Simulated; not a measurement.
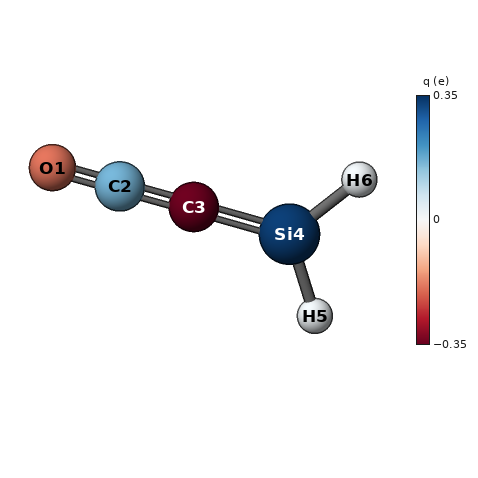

Atoms are coloured by their Mulliken charges. The geometry was computed by an optimisation with PBE0-D4/def2-TZVP. No frequency run is at hand to confirm it as a minimum. Level of theory: RKS PBE0-D4/def2-TZVP.

Give the Mulliken charges atom by atom.

```json
{"atom": "O1", "value (e)": "−0.19"}
{"atom": "C2", "value (e)": "0.16"}
{"atom": "C3", "value (e)": "−0.34"}
{"atom": "Si4", "value (e)": "0.33"}
{"atom": "H5", "value (e)": "0.02"}
{"atom": "H6", "value (e)": "0.02"}
```

Mulliken values depend strongly on the basis set and can even reverse the polarity of a bond.

Timing: the PBE0-D4/def2-TZVP relaxation behind this (6 atoms in its input) took 14 s (wall time) on 2 threads of Arm Neoverse V1. The host was shared, so the time is rough. The program was a development build.
